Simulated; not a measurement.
# Static equation of state of random alloy of the monoclinic HfO2 with Si on Hf sites line, x = 0.0938 (96 atoms)

The cell holds 96 atoms: 29 Hf, 64 O and 3 Si. Cell: a = 10.171 Å, b = 10.200 Å, c = 10.658 Å, α = 89.0°, β = 99.3°, γ = 88.8°. It derives from HfO2 (monoclinic HfO2 with Si on Hf sites) and SiO2, repeated 2×2×2. The starting structure: Monoclinic HfO2 with Si on Hf sites: 96 atoms, 3 of 32 Hf sites given to Si at random, cell and internal coordinates interpolated linearly between the end members (Vegard's rule); not relaxed, displaced by a Gaussian of 0.02 Å. Lattice constants are starting values near those of PBE.

Calculated with an electronic-structure code: Kohn-Sham DFT, r2SCAN, PAW (set soft_2), plane waves; cutoff 500 eV, Γ point, fixed occupations. Cell and atoms were relaxed first, to V0 = 11.362 Å³ an atom at a residual P0 = 0.018 GPa. The cell was then scaled evenly, and the atoms were relaxed at each volume.

| volume (Å³/atom) | pressure (GPa) |
| --- | --- |
| 10.225 | 25.85 |
| 10.680 | ? |
| 11.021 | 6.739 |
| 11.702 | -5.628 |
| 12.043 | -10.09 |

Task: Fit the third-order Birch–Murnaghan equation to the rows given and interpolate to the withheld row.

**Working.**

Take the Eulerian strain f = ½[(V0/V)^(2/3) − 1] and the normalised pressure F = (P − P0) / [3f(1 + 2f)^(5/2)]. The third-order Birch–Murnaghan equation is then the line F = B0 + (3/2)B0(B′ − 4) f, so u = f and v = F.

```
      u = f  v = F (GPa)
  0.0363827      198.521
  0.0102568      207.601
-0.00975671      202.665
 -0.0190504      194.935
```

With n = 4: mean u = 0.00445809, mean v = 200.930, Σ(u − ū)² = 0.0018075, Σ(u − ū)(v − v̄) = 0.078060. Slope b = 0.078060 / 0.0018075 = 43.186; intercept a = v̄ − b ū = 200.74.

So B0 = a = 201 GPa and B′ = 4 + 2b/(3a) = 4.14. At the withheld volume f = 0.02106, F = a + b f = 201.6 GPa, and P = P0 + 3f(1 + 2f)^(5/2) F.

Prediction at 10.680: 14.14 GPa. The run gave 14.42 GPa, so the fit is low by 0.28 GPa (2.0 % of the value).

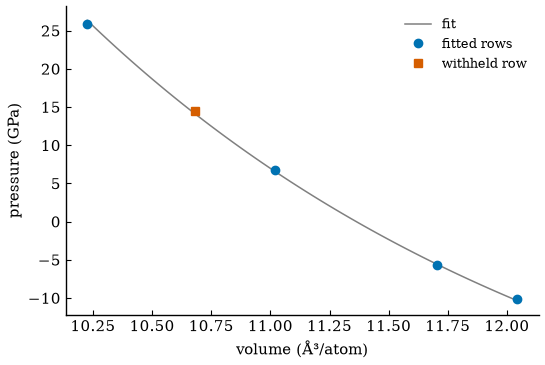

The fit, the rows that it rests on and the withheld row.

B′ = 4.1 lies in the range of 3 to 6 that is common for dense crystals. The series isn't one smooth equation of state: even a line fitted to all rows, the withheld one included, misses F by up to 2.7 % and the count of bonds changes along the series. B0 and B′ are then only the numbers of this fit, not moduli of the material. Among the rows given, the largest miss of the fit is at 10.225, by 0.49 GPa (1.4 % of the range of the table).

Limits: Static cells at zero temperature; the cell shape is held. The program notes that the SCF threshold of these relaxations is loose for the stress. Only the Γ point is sampled, in a cell whose shortest periodic width is 10 Å.

Measured cost of this study's runs, whether or not they are used above (r2SCAN, Hf29Si3O64, 96 atoms, k-mesh 1×1×1, cutoff 500 eV), all on 4 threads of Intel Xeon Platinum 8375C at 2.90GHz (Ice Lake), shared host:

| run | runs | wall time |
| --- | --- | --- |
| SCF and DOS | 1 | 65 s |
| relaxation of atoms | 5 | 3.6 to 5.4 min each |

[Logs are printed without paths, hosts, clocks, repeated set-up lines and the standing remarks that a program may print on its own settings, such as how far it seeks lower states.]

[Hosts, paths, dates, database ids (printed as entryN), source tags and the programs' standing remarks are cut or masked in the printed files.]
